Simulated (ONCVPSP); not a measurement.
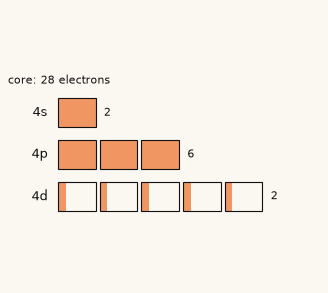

**Figure 1.** The valence shells of the reference configuration: a box for each of the 2l + 1 orbitals, shaded by the share of the shell that is filled, with the electron count at the right.

**Pseudopotential generation, with input and output: Zr**

System: zirconium (Zr, Z = 40), core [Ar] 3d10, reference valence 4s2 4p6 4d2 (an ion of charge +2), valence charge 12.
Method: ONCV potential, PBE, non-relativistic, made with ONCVPSP 4.0.1.

Input:
```
# ATOM AND REFERENCE CONFIGURATION
# atsym  z   nc   nv     iexc    psfile
  Zr 40.00    6    3        4      upf
#
#   n    l    f
    1    0    2.00
    2    0    2.00
    2    1    6.00
    3    0    2.00
    3    1    6.00
    3    2   10.00
    4    0    2.00
    4    1    6.00
    4    2    2.00
#
# PSEUDOPOTENTIAL AND OPTIMIZATION
# lmax
    2
#
#   l,   rc,      ep,       ncon, nbas, qcut
    0    1.85    0.00    3    6    4.30
    1    1.85    0.00    4    7    7.70
    2    2.50    0.00    3    8    5.40
#
# LOCAL POTENTIAL
# lloc, lpopt,  rc(5),   dvloc0
    0    5    1.85    0.00
#
# VANDERBILT-KLEINMAN-BYLANDER PROJECTORs
# l, nproj, debl
    0    0    1.60
    1    3    3.50
    2    2    1.40
#
# MODEL CORE CHARGE
# icmod, fcfact, rcfact
    0    0.00    0.00
#
# LOG DERIVATIVE ANALYSIS
# epsh1, epsh2, depsh
   -4.00    5.00    0.02
#
# OUTPUT GRID
# rlmax, drl
    6.00    0.01
#
# TEST CONFIGURATIONS
# ncnf
    4
# nvcnf
#   n    l    f
    4
    4    0    2.00
    4    1    6.00
    4    2    2.00
    5    0    2.00
#
    4
    4    0    2.00
    4    1    6.00
    4    2    2.00
    5    0    1.00
#
    3
    4    0    2.00
    4    1    6.00
    4    2    1.00
#
    4
    4    0    2.00
    4    1    6.00
    4    2    2.00
    5    1    1.00
#
```

The log's header says scalar-relativistic, as this program prints it for non-relativistic runs too.

Hardware: 1 CPU thread, shared host.

Command:
```bash
oncvpspnr.x < Zr.dat > Zr.out
```

Log (extracts):
```
ONCVPSP  (Optimized Norm-Conservinng Vanderbilt PSeudopotential)
scalar-relativistic version 4.0.1

#   n    l    f        energy (Ha)
    1    0    2.00    -6.4073569E+02
    2    0    2.00    -8.7867374E+01
    2    1    6.00    -8.0572030E+01
    3    0    2.00    -1.4798214E+01
    3    1    6.00    -1.2057978E+01
    3    2   10.00    -7.0648044E+00
    4    0    2.00    -2.4452591E+00
    4    1    6.00    -1.7100213E+00
    4    2    2.00    -6.4562238E-01

Reference configufation results
  iterations    23
  all-electron total energy (Ha)   -3.53973885D+03

Begin loop to  construct optimized pseudo wave functions
and semi-local pseudopoentials for all angular momenta

Calculating optimized projector #   1

 for l=   0

    Fraction of norm inside rc  0.915335
    Optimizing pswf for qcut=   4.30 a_B^-1,  ecut=   9.25 Ha
    Residual kinetic energy error=  7.10D-04 Ha

    Energy error per electron        Cutoff
         Ha          eV             Ha
         0.01000     0.27211        3.45
         0.00100     0.02721        8.72
         0.00010     0.00272       28.10
         0.00001     0.00027       61.87

   Wellstate for l =  1  n =  6
     eigenvalue =   1.7900
     asymptotic potential =   2.2900
     half-point radius =  2.9176

   Wellstate for l =  1  n =  8
     eigenvalue =   5.2900
     asymptotic potential =   5.7900
     half-point radius =  3.4549

Calculating optimized projector #   1

 for l=   1

    Fraction of norm inside rc  0.843875
    Optimizing pswf for qcut=   7.70 a_B^-1,  ecut=  29.66 Ha
    Residual kinetic energy error=  1.99D-07 Ha

    Energy error per electron        Cutoff
         Ha          eV             Ha
         0.01000     0.27211        7.18
         0.00100     0.02721       15.84
         0.00010     0.00272       21.22
         0.00001     0.00027       24.75

Calculating optimized projector #   2

 for l=   1

    Fraction of norm inside rc  0.089132
    Optimizing pswf for qcut=   7.70 a_B^-1,  ecut=  29.66 Ha
    Residual kinetic energy error=  4.09D-06 Ha

    Energy error per electron        Cutoff
         Ha          eV             Ha
         0.01000     0.27211        7.77
         0.00100     0.02721       18.43
         0.00010     0.00272       24.62
         0.00001     0.00027       28.40

Calculating optimized projector #   3

 for l=   1

    Fraction of norm inside rc  0.067126
    Optimizing pswf for qcut=   7.70 a_B^-1,  ecut=  29.66 Ha
    Residual kinetic energy error=  5.60D-05 Ha

    Energy error per electron        Cutoff
         Ha          eV             Ha
         0.01000     0.27211       12.51
         0.00100     0.02721       22.83
         0.00010     0.00272       28.58
         0.00001     0.00027       41.92

   Wellstate for l =  2  n =  6
     eigenvalue =   0.7544
     asymptotic potential =   1.2544
     half-point radius =  4.8813

Calculating optimized projector #   1

 for l=   2

    Fraction of norm inside rc  0.768408
    Optimizing pswf for qcut=   5.39 a_B^-1,  ecut=  14.55 Ha
    Residual kinetic energy error=  4.92D-06 Ha

    Energy error per electron        Cutoff
         Ha          eV             Ha
         0.01000     0.27211        8.43
         0.00100     0.02721       10.72
         0.00010     0.00272       12.59
         0.00001     0.00027       14.33

Calculating optimized projector #   2

 for l=   2

    Fraction of norm inside rc  0.139742
    Optimizing pswf for qcut=   5.39 a_B^-1,  ecut=  14.55 Ha
    Residual kinetic energy error=  3.34D-05 Ha

    Energy error per electron        Cutoff
         Ha          eV             Ha
         0.01000     0.27211        9.13
         0.00100     0.02721       11.64
         0.00010     0.00272       13.74
         0.00001     0.00027       20.72

Construct Vanderbilt / Kleinmman-Bylander projectors

B matrix Hermiticity error, ll=   1
   1   2   -2.9713E-08
   1   3   -3.4912E-08
   2   3   -2.7570E-08

  Orthonormal projector coefficients  2.2538E+00 -7.1571E-01  5.6826E-01

B matrix Hermiticity error, ll=   2
   1   2   -1.2088E-08

  Orthonormal projector coefficients -1.1037E+00  6.1106E-01

Pseudoatom total energy  -45.913701

Diagnostic tests using Vanderbilt-Kleinman-Bylander pseudopotentials
  1 or more projectors used as specified by nproj input data

   l    rcore       rmatch      e in        delta e   norm test  slope test

   0   1.8599001   1.9163707  -2.4452591   0.0000186   1.0000343   1.0000422

   1   1.8599001   1.9163707  -1.7100213  -0.0000397   0.9999662   0.9999372
   1   1.8599001   1.9163707   1.7899787  -0.0001106   1.0000032   1.0000032
   1   1.8599001   1.9163707   5.2899787  -0.0000109   0.9999856   0.9999856

   2   2.5083530   2.5845121  -0.6456224  -0.0000182   0.9999746   0.9999226
   2   2.5083530   2.5845121   0.7543776  -0.0000459   1.0000233   1.0000233

 Testing for bound ghosts
   n   l    E NL Schr. Eq   E Basis Diag.   E Cutoff

   2   1       -1.710061       -1.709965     87.73

   3   2       -0.645641       -0.645500     54.81

 Testing for highly-localized positive-energy ghosts
       l    <radius>/rc     E Basis Diag.   E Cutoff

Test configuration 0

   n   l     f        eae           eps        diff
   1   0  2.0000 -640.73568774
   2   0  2.0000  -87.86737424
   2   1  6.0000  -80.57203040
   3   0  2.0000  -14.79821374
   3   1  6.0000  -12.05797792
   3   2 10.0000   -7.06480442
   4   0  2.0000   -2.44525914   -2.44524051    1.86D-05
   4   1  6.0000   -1.71002131   -1.71006101   -3.97D-05
   4   2  2.0000   -0.64562238   -0.64564060   -1.82D-05

    Total energies and differences
      AE_ref= -3.53973885D+03  AE_tst= -3.53973885D+03  dif=  0.00D+00
      PS_ref= -4.59137006D+01  PS_tst= -4.59137006D+01  dif=  0.00D+00
      PSP excitation error=  0.00D+00

Test configuration 1

psatom: WARNING lschvkbb convergence error n,l,iter=   2   0   2
ea(ii),et,emin,emax -5.749710E-01 -6.324681E-01 -6.324681E-01 -6.324681E-01
run_config: WARNING for fully non-local PS atom, stg. 2
 WARNING no output for configuration 2

Test configuration 2

psatom: WARNING lschvkbb convergence error n,l,iter=   2   0   2
ea(ii),et,emin,emax -5.749710E-01 -6.324681E-01 -6.324681E-01 -6.324681E-01
run_config: WARNING for fully non-local PS atom, stg. 2
 WARNING no output for configuration 3

Test configuration 3

   n   l     f        eae           eps        diff
   1   0  2.0000 -641.22317427
   2   0  2.0000  -88.36255775
   2   1  6.0000  -81.06669149
   3   0  2.0000  -15.28724907
   3   1  6.0000  -12.54707527
   3   2 10.0000   -7.55478246
   4   0  2.0000   -2.90870929   -2.90408010    4.63D-03
   4   1  6.0000   -2.16298036   -2.15934737    3.63D-03
   4   2  1.0000   -1.05086310   -1.04766772    3.20D-03

    Total energies and differences
      AE_ref= -3.53973885D+03  AE_tst= -3.53889513D+03  dif=  8.44D-01
      PS_ref= -4.59137006D+01  PS_tst= -4.50712573D+01  dif=  8.42D-01
      PSP excitation error=  1.27D-03

Test configuration 4

   n   l     f        eae           eps        diff
   1   0  2.0000 -640.48708496
   2   0  2.0000  -87.62112708
   2   1  6.0000  -80.32552645
   3   0  2.0000  -14.55249209
   3   1  6.0000  -11.81225745
   3   2 10.0000   -6.81919408
   4   0  2.0000   -2.20186521   -2.20109779    7.67D-04
   4   1  6.0000   -1.46714942   -1.46690469    2.45D-04
   4   2  2.0000   -0.41218567   -0.41214700    3.87D-05
   5   1  1.0000   -0.24962988   -0.24962399    5.90D-06

    Total energies and differences
      AE_ref= -3.53973885D+03  AE_tst= -3.54007527D+03  dif= -3.36D-01
      PS_ref= -4.59137006D+01  PS_tst= -4.62501245D+01  dif= -3.36D-01
      PSP excitation error=  2.25D-06
```

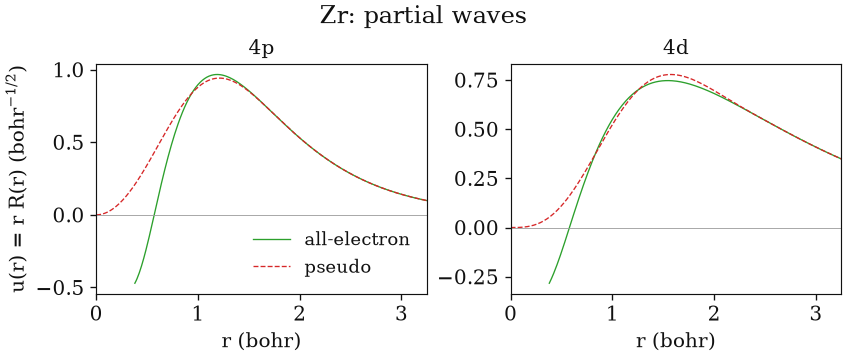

**Figure 2.** All-electron valence functions (solid) with their pseudo partners (dashed). The innermost oscillations of some all-electron curves aren't drawn. Reference configuration 4s2 4p6 4d2.

- Matching radii: 4p at 1.85 bohr; 4d at 2.50 bohr. The curves merge smoothly, so the plot gives these only roughly.
- Nodes of the pseudo-waves: 4p has no node; 4d has no node.
- Cutoffs needed: 16 Ha (loose) and 28 Ha (tight), as the cutoffs at which the residual kinetic energy of the hardest occupied pseudo-wave falls to 1 and 0.1 mHa per electron.

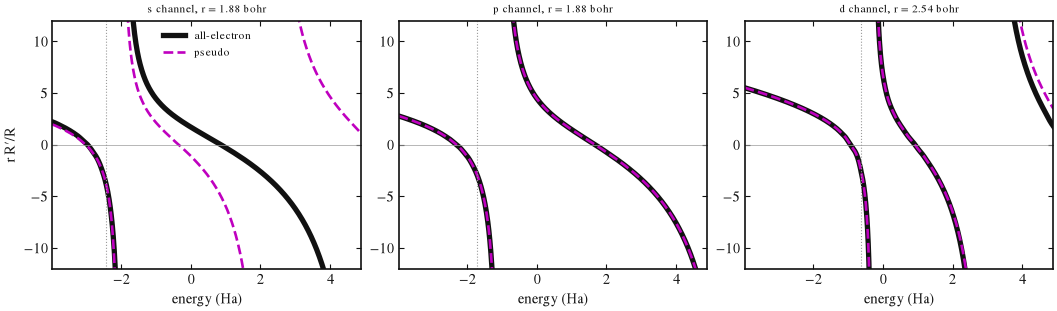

**Figure 3.** Logarithmic derivatives r R′/R at the test radius against energy, all-electron atom (solid) and pseudo-atom (dashed). Here R(r) is the radial function. The dotted line marks the reference energy of the channel. Not drawn: f: not judged.

- Zeros of the logarithmic derivative: s: all-electron -3.0 and 0.9 Ha, pseudo -3.0 and -0.3 Ha; p: all-electron -2.3 and 1.7 Ha, pseudo -2.3 and 1.7 Ha; d: all-electron -0.9 and 0.9 Ha, pseudo -0.9 and 0.9 Ha.
- Poles, where the radial function vanishes at the test radius: s: all-electron at -2.0 Ha, pseudo at -2.0 and 2.3 Ha; p: all-electron at -1.0 Ha, pseudo at -1.0 Ha; d: all-electron at -0.3 and 3.0 Ha, pseudo at -0.3 and 3.1 Ha.

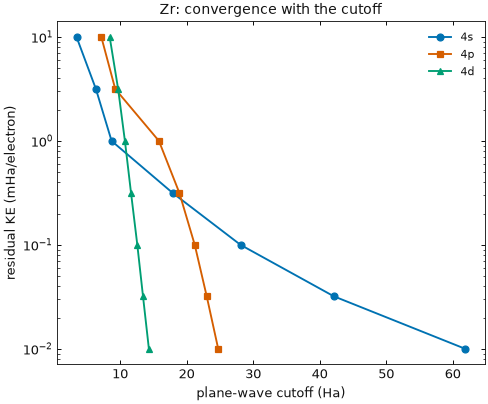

**Figure 4.** Residual kinetic energy of the pseudo-waves (the first of each channel, and further valence shells) beyond the plane-wave cutoff, as the generator prints it.

- Cutoffs for the occupied states: 16 Ha for 1 mHa and 28 Ha for 0.1 mHa per electron. The first is set by 4p.
- Cutoffs for 1 mHa per electron: 4p: 16 Ha; 4d: 11 Ha; 4s: 8.7 Ha.
- Hardest wave at 1 mHa per electron: 4p, with rc = 1.85 bohr and qcut = 7.7 1/bohr. The optimisation minimises, but can't always remove, the kinetic energy above qcut²/2 = 29.6 Ha, and a larger rc would as a rule soften the wave at some cost in transferability.

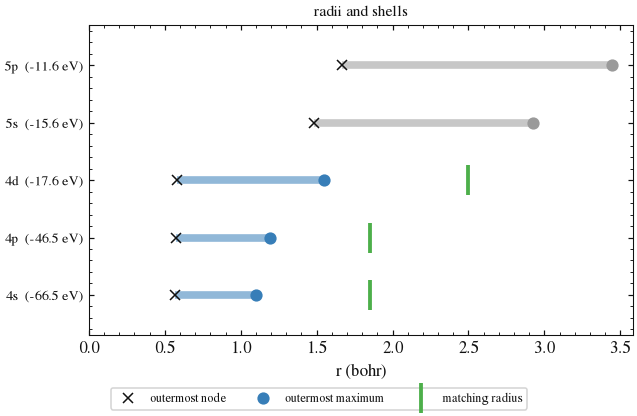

**Figure 5.** Outer shells of the all-electron reference atom: each bar runs from the outermost node (or the nucleus) to the outermost maximum of u(r); the tick is the radius chosen for the pseudo-wave. Shells without a tick have no pseudo-wave of their own. Levels, nodes and maxima are from ld1.x, non-relativistic.

- Radii against the shells: 4s: 1.85 bohr, outside the maximum; 4p: 1.85 bohr, outside the maximum; 4d: 2.50 bohr, outside the maximum.

Summary:

- outcome: generated
- cutoffs needed: 16 Ha and 28 Ha (the cutoffs at which the residual kinetic energy of the hardest occupied pseudo-wave falls to 1 and 0.1 mHa per electron)
- ghost test: no bound ghost flagged; no localised positive-energy state flagged
- configuration tests: 2 of 4 tests not solved
- largest excitation error among the tests solved: +35 meV (all-electron minus pseudo) for 4s2 4p6 4d1
- range over which the phases arctan(r R′/R) at the test radius agree within 0.05 rad (a looser test near the poles than one of phase shifts): s: between about -2.8 and -1.7 Ha; p: over the whole range computed; d: up to about 4.4 Ha; f: not judged, local potential alone
- wall time: 3.6 s

Remarks:

Warnings of the program, in the generation or the tests: psatom: WARNING lschvkbb convergence error n,l,iter= 2 0 2.
